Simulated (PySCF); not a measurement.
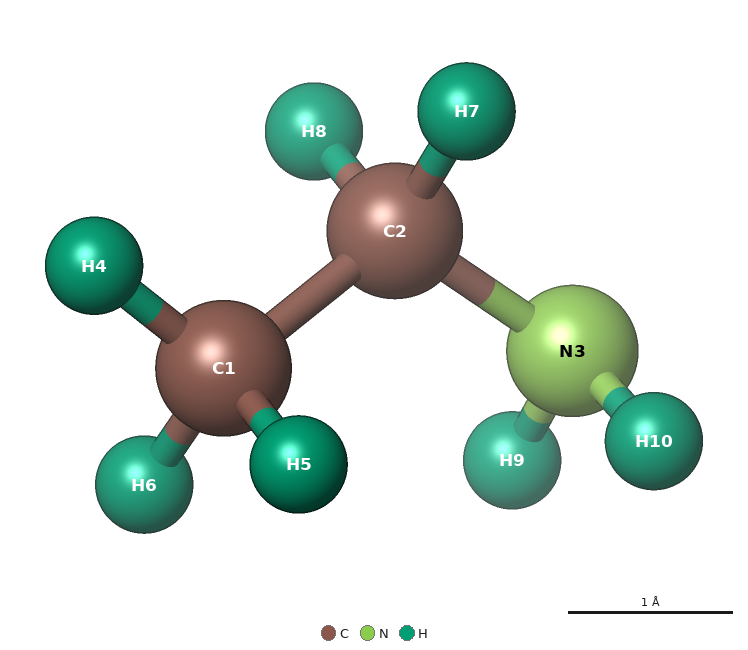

Orthographic view. Distant atoms are faded towards the background colour. The geometry was computed by an optimisation with PBE0-D3(BJ)/def2-SVP. No frequency run is at hand to confirm it as a minimum.

Write a Z-matrix (Å, degrees) in the order of the atom numbers, with these reference atoms: 2 to 1; 3 to 2, 1; 4 to 1, 2, 3; 5 to 1, 4, 2; 6 to 1, 4, 5; 7 to 2, 3, 1; 8 to 2, 7, 3; 9 to 3, 2, 7; 10 to 3, 9, 2.

```
C  
C    1   1.524
N    2   1.449   1   116.0
H    1   1.102   2   111.8   3  -179.9
H    1   1.103   4   107.7   2   122.2
H    1   1.103   4   107.6   5   115.6
H    2   1.104   3   108.1   1   123.3
H    2   1.104   7   105.3   3  -115.3
H    3   1.019   2   110.2   7  -178.6
H    3   1.019   9   106.0   2   119.3
```

The PBE0-D3(BJ)/def2-SVP geometry optimisation behind this (10 atoms in its input) took 8.3 s (wall time) on one thread of Intel Xeon 6975P-C, with a peak memory of 0.34 GiB. The host was shared with other jobs.
